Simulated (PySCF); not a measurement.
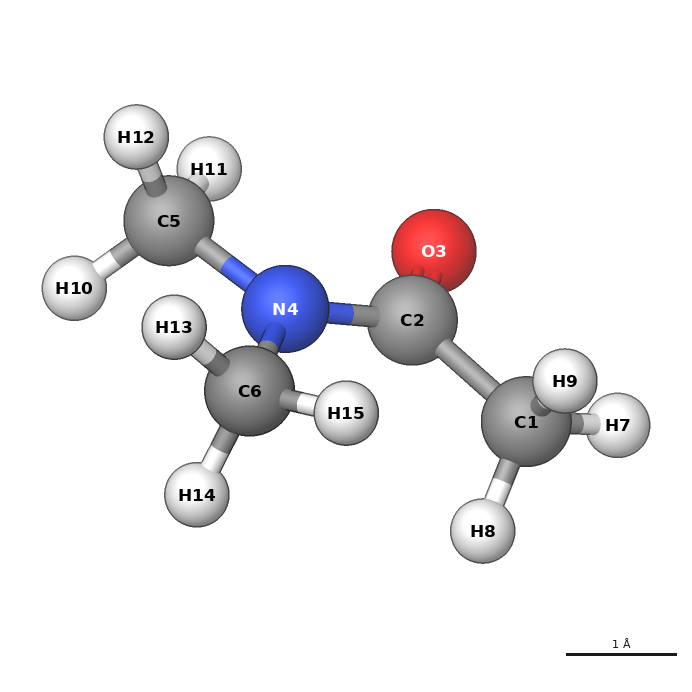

Orthographic view with a scale bar. The computed structure is the end point of a GFN2-xTB optimisation. No frequency run is at hand to confirm it as a minimum.

Write Cartesian coordinates in Å in the frame of the picture: x to the right, y up, z towards the viewer, origin at the mean of the atomic positions.

```xyz
15
C4H9NO
C    1.84  -0.76  -0.15
C    0.80   0.17  -0.73
O    1.00   0.80  -1.75
N   -0.37   0.27  -0.04
C   -1.43   1.08  -0.59
C   -0.69  -0.48   1.14
H    2.68  -0.79  -0.84
H    1.44  -1.76  -0.02
H    2.20  -0.39   0.81
H   -2.30   0.46  -0.83
H   -1.06   1.56  -1.49
H   -1.73   1.85   0.13
H   -1.39   0.11   1.75
H   -1.18  -1.43   0.89
H    0.19  -0.68   1.74
```

Time and hardware: the TDDFT CAM-B3LYP/def2-SVPD run behind this (15 atoms in its input) took 32 s of wall time on one thread (processor not recorded).
